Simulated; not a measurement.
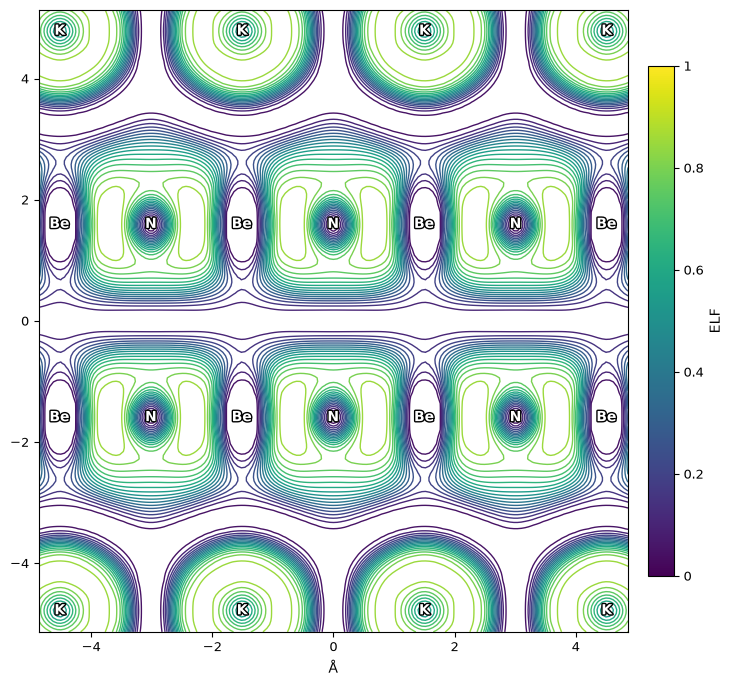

*KBe$_{2}$N$_{2}$. Electron localisation function on the (110) plane of the conventional cell.*

Space group P6/mmm; a structure generated by program, which may or may not match a known phase; computed without spin polarisation.

These are results of DFT PBE, scalar-relativistic, plane waves, PAW, not measurements.

In a PAW calculation such maps are meaningful between the atoms, not at the nuclei.

> What do the fields say about this system?

The plane passes through K, Be and N nuclei. Be–N (1.50 Å): the ELF peaks at about 0.90 between the atoms. K–N (3.53 Å): the ELF is about 0.05 at the midpoint: no shared electron pair shows on this line. The features right at K lie inside the PAW spheres, where the map follows smoothed inner orbitals and isn't to be read closely.

Time and hardware: the PBE cell relaxation behind this (5 atoms in its input) took 52 s of wall time on one thread of Arm Neoverse V1, with a peak memory of 0.45 GiB. The host was shared with other jobs. The program was a development build.
